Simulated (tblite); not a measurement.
## Geometry relaxation, with input and output: C₂H₈AlNO₂ (part 1 of 2)

- system: C₂H₈AlNO₂, SMILES C[N](C)[Al]([OH])[OH]
- method: GFN2-xTB geometry optimisation, gas phase (tblite 0.8.0)

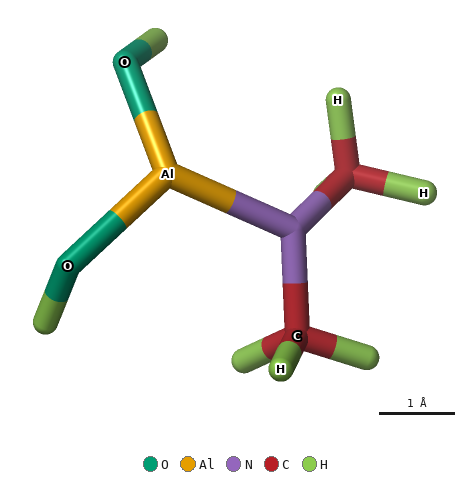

The structure as given in the input (stick view, seen at a tilt). Sticks mark near contacts.

### Input
```
{"job": {"kind": "relax", "xc": "GFN2-xTB", "basis": "xTB"}, "charge": 0, "multiplicity": 1}
O     -1.128118    -2.766703     1.903348
Al     0.215364    -1.533502     2.302884
O      1.980564    -2.141176     2.102039
N     -0.106593     0.276606     1.754595
C     -1.407643     0.549799     1.204503
C      0.992091     0.965142     1.125012
H     -1.873673    -2.591169     1.265386
H      2.502997    -2.112150     1.245650
H     -1.411423     0.338842     0.206319
H     -1.615737     1.580646     1.331856
H     -2.103739    -0.006500     1.714026
H      1.307627     0.428671     0.273506
H      0.717973     1.908756     0.873851
H      1.812114     1.025807     1.799961
```

The first line tells a small driver script what to run in tblite; the rest is the geometry in Å.

Run on 1 CPU thread, shared host.

Launched with:
```bash
OMP_NUM_THREADS=1 python <driver script> task.json out
```

### Log
```
step      E/eV     max force
  0    -558.97080    3.139
  1    -559.68536    2.631
  2    -560.17765    1.551
  3    -560.32766    1.128
  4    -560.39595    1.072
  5    -560.47865    0.629
  6    -560.49484    0.343
  7    -560.51489    0.371
  8    -560.52555    0.499
  9    -560.56860    0.729
 10    -560.60048    0.632
 11    -560.64966    0.550
 12    -560.70832    0.649
 13    -560.76534    0.708
 14    -560.80363    0.749
 15    -560.76453    2.105
 16    -560.83820    0.254
 17    -560.84601    0.194
 18    -560.86097    0.459
 19    -560.86633    0.257
 20    -560.87224    0.183
 21    -560.87716    0.190
 22    -560.88548    0.266
 23    -560.89197    0.211
 24    -560.89527    0.143
 25    -560.89724    0.144
 26    -560.89993    0.314
 27    -560.90428    0.351
 28    -560.91071    0.313
 29    -560.92402    0.281
 30    -560.92893    0.297
 31    -560.94563    0.300
 32    -560.96090    0.306
 33    -560.97443    0.220
 34    -560.98029    0.258
 35    -560.98002    0.306
 36    -560.98794    0.189
 37    -560.99106    0.173
 38    -560.99881    0.123
 39    -561.00106    0.138
 40    -561.00464    0.180
 41    -561.00905    0.226
 42    -561.01534    0.204
 43    -561.02014    0.186
 44    -561.02373    0.165
 45    -561.02628    0.128
 46    -561.02840    0.092
 47    -561.02978    0.065
 48    -561.03044    0.066
 49    -561.03089    0.070
 50    -561.03127    0.068
 51    -561.03224    0.064
 52    -561.03301    0.060
 53    -561.03391    0.068
 54    -561.03443    0.053
 55    -561.03477    0.042
 56    -561.03506    0.042
 57    -561.03535    0.036
 58    -561.03560    0.035
 59    -561.03582    0.037
 60    -561.03604    0.043
 61    -561.03631    0.051
 62    -561.03668    0.053
 63    -561.03717    0.062
 64    -561.03768    0.053
 65    -561.03806    0.042
 66    -561.03829    0.038
 67    -561.03848    0.041
 68    -561.03868    0.049
 69    -561.03889    0.034
 70    -561.03907    0.036
 71    -561.03916    0.025
 72    -561.03928    0.029
 73    -561.03943    0.033
 74    -561.03958    0.030
 75    -561.03969    0.033
 76    -561.03977    0.031
 77    -561.03983    0.026
 78    -561.03988    0.014
 79    -561.03989    0.011
 80    -561.03990    0.011
 81    -561.03991    0.012
 82    -561.03994    0.013
 83    -561.03997    0.014
 84    -561.04001    0.019
 85    -561.04008    0.022
 86    -561.04016    0.023
 87    -561.04026    0.019
 88    -561.04033    0.017
 89    -561.04037    0.017
 90    -561.04040    0.016
 91    -561.04042    0.014
 92    -561.04045    0.017
 93    -561.04049    0.025
 94    -561.04054    0.028
 95    -561.04058    0.025
 96    -561.04061    0.017
 97    -561.04063    0.012
 98    -561.04064    0.012
 99    -561.04064    0.006
```

### Trajectory as extended XYZ (Å, eV, eV/Å), 26 frames, from step=0 to step=99
```
14
Properties=species:S:1:pos:R:3:forces:R:3 step=0 energy=-558.97080
O    -1.1281   -2.7667    1.9033    0.4960   2.1310  -0.2790
Al    0.2154   -1.5335    2.3029    0.7010  -1.6550  -2.4490
O     1.9806   -2.1412    2.1020   -1.5720   0.9750  -1.0530
N    -0.1066    0.2766    1.7546    0.3530  -1.7230   1.6220
C    -1.4076    0.5498    1.2045    1.6470   0.9490   1.0620
C     0.9921    0.9651    1.1250    0.1510  -2.0570   0.9800
H    -1.8737   -2.5912    1.2654    1.3830  -0.3540   1.3210
H     2.5030   -2.1122    1.2456   -1.1350  -0.0440   1.8750
H    -1.4114    0.3388    0.2063   -0.3080  -0.6550  -2.9360
H    -1.6157    1.5806    1.3319   -0.3850   1.3510   0.2220
H    -2.1037   -0.0065    1.7140   -1.6980  -1.3020   1.1090
H     1.3076    0.4287    0.2735    0.5590  -0.4440  -1.3550
H     0.7180    1.9088    0.8739   -0.9360   2.8910  -0.7880
H     1.8121    1.0258    1.8000    0.7420  -0.0620   0.6670
14
Properties=species:S:1:pos:R:3:forces:R:3 step=4 energy=-560.39595
O    -1.0541   -2.6301    1.9110    0.0570  -0.0770   0.1080
Al    0.2501   -1.6253    2.1187   -0.2220   0.8550  -0.6080
O     1.8421   -2.0804    2.0666   -0.1130  -0.0870   0.1100
N    -0.0857    0.1937    1.8128   -0.0460   0.1200  -0.6200
C    -1.3792    0.5452    1.2274   -0.0680  -0.0920  -0.1170
C     0.9974    0.9316    1.1481    0.0000   0.0800  -0.0540
H    -1.8078   -2.6102    1.3384   -0.1190  -0.1300   0.1680
H     2.4518   -2.1154    1.3442    0.2530  -0.0670   0.1310
H    -1.4241    0.3235    0.1326   -0.0100   0.1090   0.5470
H    -1.6173    1.6253    1.3484    0.2780  -0.4900   0.0940
H    -2.1543   -0.0361    1.7380    0.0850   0.1510  -0.1660
H     1.3291    0.4238    0.2229   -0.0350   0.2880   0.2070
H     0.6857    1.9612    0.8657   -0.0070  -0.5700   0.3050
H     1.8481    1.0162    1.8281   -0.0520  -0.0900  -0.1060
14
Properties=species:S:1:pos:R:3:forces:R:3 step=8 energy=-560.52555
O    -1.0382   -2.6166    1.9227   -0.0610  -0.0260  -0.0710
Al    0.2370   -1.5592    2.0134   -0.0050  -0.4860   0.1150
O     1.8056   -2.0796    2.0605   -0.0140  -0.0210  -0.0580
N    -0.0842    0.1871    1.7582   -0.0210   0.1290  -0.0440
C    -1.3793    0.5384    1.2248   -0.2190   0.0460  -0.1720
C     1.0028    0.9275    1.1473    0.0740   0.2530  -0.1870
H    -1.8173   -2.6387    1.3835   -0.0980  -0.1450   0.1930
H     2.4787   -2.1279    1.3981    0.2640  -0.0760   0.1490
H    -1.4388    0.3289    0.1474   -0.1360   0.0820  -0.0150
H    -1.5870    1.6024    1.3715    0.0160   0.0850   0.0690
H    -2.1606   -0.0337    1.7303    0.1210   0.0360  -0.0260
H     1.3430    0.4571    0.2168    0.0910   0.1500  -0.0700
H     0.6686    1.9392    0.9004    0.0410   0.0530   0.1100
H     1.8515    0.9980    1.8279   -0.0530  -0.0800   0.0060
14
Properties=species:S:1:pos:R:3:forces:R:3 step=12 energy=-560.70832
O    -1.0640   -2.6534    1.9181   -0.2100  -0.0290  -0.1250
Al    0.2184   -1.6084    1.8782    0.2350   0.1650  -0.0080
O     1.7906   -2.1111    1.9794    0.1530  -0.0210  -0.2420
N    -0.0812    0.1767    1.6076    0.0840  -0.5430  -0.3450
C    -1.4155    0.5769    1.1701    0.5240  -0.0560   0.2930
C     1.0251    0.9889    1.0919   -0.2360  -0.4710   0.3450
H    -1.9412   -2.7952    1.5777    0.2140  -0.0470   0.2170
H     2.6758   -2.2013    1.6353   -0.3610   0.0020   0.2940
H    -1.5693    0.3918    0.0984   -0.0700   0.4130   0.0770
H    -1.5406    1.6340    1.4510   -0.2600  -0.1790  -0.3500
H    -2.1365   -0.0301    1.7187   -0.0250   0.1190  -0.0160
H     1.4348    0.6228    0.1324   -0.3080   0.3570   0.1630
H     0.6546    2.0115    1.0136    0.3250   0.0780  -0.1310
H     1.8308    0.9200    1.8306   -0.0650   0.2120  -0.1720
14
Properties=species:S:1:pos:R:3:forces:R:3 step=16 energy=-560.83820
O    -1.0792   -2.6556    1.9041    0.1610   0.0270  -0.0200
Al    0.2269   -1.6469    1.7985   -0.0840   0.0740   0.0190
O     1.7927   -2.1256    1.9124    0.1340  -0.0760  -0.0410
N    -0.0706    0.1161    1.4939    0.0050  -0.0120  -0.1550
C    -1.3977    0.5815    1.1585   -0.0800  -0.0110   0.0370
C     1.0142    0.9926    1.0888    0.0930  -0.0250   0.0510
H    -1.9755   -2.8805    1.7051    0.0190  -0.0460   0.0770
H     2.7265   -2.2383    1.7926   -0.2030  -0.0190   0.0930
H    -1.6410    0.4776    0.0983    0.0550   0.1490  -0.1980
H    -1.5407    1.6261    1.4528    0.1010   0.0470  -0.0110
H    -2.1202   -0.0107    1.7081   -0.1350  -0.1430   0.1160
H     1.4419    0.7502    0.1109   -0.1320   0.0100  -0.1320
H     0.6883    2.0344    1.0636   -0.0820  -0.0040   0.0770
H     1.8164    0.9021    1.8154    0.1470   0.0290   0.0880
14
Properties=species:S:1:pos:R:3:forces:R:3 step=20 energy=-560.87224
O    -1.0749   -2.6552    1.8932    0.0530  -0.0340  -0.0260
Al    0.2287   -1.6582    1.7385    0.0220   0.0550   0.0820
O     1.7927   -2.1424    1.8747   -0.1660  -0.0110   0.0090
N    -0.0679    0.0941    1.4028   -0.0080  -0.0120   0.0710
C    -1.4088    0.5836    1.1428    0.0760   0.0490  -0.0410
C     1.0242    1.0008    1.0822   -0.0930   0.0100  -0.0330
H    -1.9732   -2.9368    1.8017    0.0810  -0.0180   0.0460
H     2.7274   -2.2654    1.9000    0.0260  -0.0450   0.0120
H    -1.6756    0.5439    0.0788   -0.0180   0.0020  -0.0060
H    -1.5125    1.6249    1.4662    0.0420   0.0020   0.0870
H    -2.1244   -0.0183    1.7090    0.0920   0.0360  -0.1540
H     1.4339    0.8277    0.0809    0.0200   0.0110   0.0000
H     0.6842    2.0383    1.1176   -0.0700   0.0170   0.0960
H     1.8282    0.8859    1.8145   -0.0570  -0.0630  -0.1430
14
Properties=species:S:1:pos:R:3:forces:R:3 step=24 energy=-560.89527
O    -1.0538   -2.6667    1.8732    0.0460  -0.0180   0.0380
Al    0.2298   -1.6561    1.7061   -0.0300   0.0250  -0.0010
O     1.7792   -2.1704    1.8423   -0.0300   0.0120   0.0780
N    -0.0685    0.0806    1.3220    0.0390  -0.0180   0.0550
C    -1.4024    0.6019    1.1120    0.0510   0.0030   0.0470
C     1.0119    1.0147    1.0626    0.0070  -0.0200   0.0170
H    -1.9348   -2.9991    1.9179   -0.0530  -0.0500  -0.0040
H     2.6962   -2.3047    2.0135    0.0680  -0.0410  -0.0320
H    -1.7094    0.6200    0.0585    0.0870   0.0460  -0.0200
H    -1.4656    1.6207    1.5069   -0.0790   0.0360   0.0100
H    -2.1055   -0.0199    1.6619   -0.0820  -0.0300  -0.0610
H     1.4219    0.9165    0.0516   -0.0740   0.1130  -0.0460
H     0.6561    2.0384    1.2063    0.0310   0.0180  -0.0420
H     1.8265    0.8472    1.7682    0.0190  -0.0750  -0.0400
14
Properties=species:S:1:pos:R:3:forces:R:3 step=28 energy=-560.91071
O    -1.0409   -2.6853    1.8765   -0.1520  -0.0470   0.0700
Al    0.2252   -1.6503    1.7199    0.1120  -0.1420   0.0030
O     1.7735   -2.1771    1.8613   -0.0720   0.0570   0.0750
N    -0.0635    0.0812    1.3281   -0.1370   0.1270  -0.0230
C    -1.3890    0.6126    1.1116   -0.2880  -0.0210  -0.1190
C     1.0052    1.0178    1.0564    0.0790   0.1170  -0.0660
H    -1.9210   -3.0268    1.9462    0.1240   0.0300  -0.0280
H     2.6892   -2.3299    2.0277    0.0260  -0.0260  -0.0360
H    -1.6813    0.6565    0.0494    0.1670   0.0740   0.0690
H    -1.4750    1.6274    1.5269    0.0080  -0.1320  -0.0030
H    -2.1167   -0.0266    1.6142    0.0290   0.0250  -0.0120
H     1.3897    0.9724    0.0297   -0.1160  -0.0480  -0.0420
H     0.6541    2.0424    1.2256    0.0840  -0.0620   0.1090
H     1.8324    0.8087    1.7296    0.1370   0.0480   0.0040
14
Properties=species:S:1:pos:R:3:forces:R:3 step=32 energy=-560.96090
O    -0.9976   -2.7355    1.9151    0.0870   0.1580   0.0520
Al    0.2180   -1.6404    1.7636   -0.0540   0.1000  -0.0910
O     1.7481   -2.1827    1.9540    0.0230   0.0940   0.0190
N    -0.0803    0.0974    1.3388    0.2000  -0.1190   0.0100
C    -1.3971    0.6396    1.0779    0.3050   0.0200  -0.0120
C     0.9889    1.0343    1.0304   -0.0930  -0.0180   0.0810
H    -1.8476   -3.1183    2.0293   -0.2410  -0.0890  -0.0100
H     2.6494   -2.4260    2.0633    0.1780  -0.0300   0.0110
H    -1.5307    0.8261    0.0099   -0.1990  -0.0250  -0.1350
H    -1.5114    1.5952    1.5964   -0.0860   0.1120   0.1120
H    -2.1536   -0.0465    1.4449   -0.0680  -0.0780  -0.1100
H     1.2101    1.1160   -0.0468   -0.0720  -0.1570   0.1460
H     0.6920    2.0379    1.3628    0.1400  -0.0580   0.1280
H     1.8933    0.7260    1.5634   -0.1180   0.0900  -0.2000
14
Properties=species:S:1:pos:R:3:forces:R:3 step=36 energy=-560.98794
O    -0.9918   -2.7414    1.9435   -0.1590   0.0700   0.0560
Al    0.2173   -1.6382    1.7762    0.0550  -0.0540   0.0110
O     1.7526   -2.1695    2.0007    0.0910   0.0890  -0.0300
N    -0.0772    0.0950    1.3444   -0.0460   0.0300  -0.0180
C    -1.3817    0.6508    1.0584   -0.0810   0.0130   0.0370
C     0.9720    1.0402    1.0268    0.0780  -0.0190   0.0110
H    -1.8315   -3.1614    2.0575    0.0550   0.0720  -0.0500
H     2.6455   -2.4680    2.0741   -0.0400   0.0450   0.0070
H    -1.4819    0.9013   -0.0075   -0.0800  -0.0660   0.0640
H    -1.5436    1.5741    1.6326    0.0510  -0.0010  -0.0060
H    -2.1621   -0.0514    1.3487    0.0410  -0.0690  -0.1320
H     1.1134    1.1567   -0.0559   -0.0650   0.0280   0.0060
H     0.7410    2.0266    1.4456   -0.0370  -0.0110   0.0280
H     1.9097    0.7082    1.4576    0.1390  -0.1270   0.0170
14
Properties=species:S:1:pos:R:3:forces:R:3 step=40 energy=-561.00464
O    -1.0126   -2.7087    1.9761   -0.0020   0.0770  -0.0110
Al    0.2237   -1.6419    1.7804   -0.0210   0.0340   0.0840
O     1.7715   -2.1322    2.0182    0.0500   0.0490  -0.0650
N    -0.0789    0.0910    1.3481    0.0260   0.0170   0.0020
C    -1.3813    0.6518    1.0546   -0.0220  -0.0630  -0.0420
C     0.9777    1.0326    1.0340    0.0180   0.0060  -0.0560
H    -1.8331   -3.1684    2.0522   -0.0270   0.0290  -0.0160
H     2.6495   -2.4752    2.0766   -0.0400   0.0410   0.0190
H    -1.4777    0.9245   -0.0044    0.0710   0.0320  -0.0270
H    -1.5561    1.5602    1.6493   -0.0080  -0.0950  -0.0010
H    -2.1606   -0.0743    1.2746    0.0140  -0.0330   0.1060
H     1.0484    1.1790   -0.0537    0.0670   0.0910   0.0710
H     0.7699    2.0105    1.4952    0.0410  -0.1380  -0.0110
H     1.9413    0.6742    1.4019   -0.1660  -0.0480  -0.0500
14
Properties=species:S:1:pos:R:3:forces:R:3 step=44 energy=-561.02373
O    -1.0486   -2.6467    1.9985   -0.0190  -0.0310   0.0160
Al    0.2277   -1.6345    1.7964    0.0290  -0.0320  -0.0390
O     1.7982   -2.0787    1.9862    0.0040   0.0000   0.0240
N    -0.0771    0.0737    1.3081   -0.0160  -0.0080  -0.1130
C    -1.3810    0.6327    1.0325   -0.0340   0.0390   0.0770
C     0.9771    1.0194    1.0259    0.0090   0.0530   0.0280
H    -1.8318   -3.1691    2.0708    0.0190   0.0500   0.0020
H     2.6467   -2.4712    2.1265   -0.0680   0.0440  -0.0080
H    -1.4817    0.9734   -0.0079    0.0840  -0.1420  -0.0070
H    -1.5541    1.5111    1.6677   -0.0880  -0.0140   0.0690
H    -2.1463   -0.1135    1.2363   -0.0070   0.0390  -0.0080
H     1.0124    1.2590   -0.0438    0.0750   0.0080  -0.0290
H     0.8049    1.9572    1.5683    0.0250   0.0210   0.0550
H     1.9353    0.6103    1.3375   -0.0120  -0.0250  -0.0660
```

The GFN2-xTB geometry optimisation behind this (14 atoms in its input) needed 1.3 s on one thread of Arm Neoverse V1. The machine was shared with other jobs.
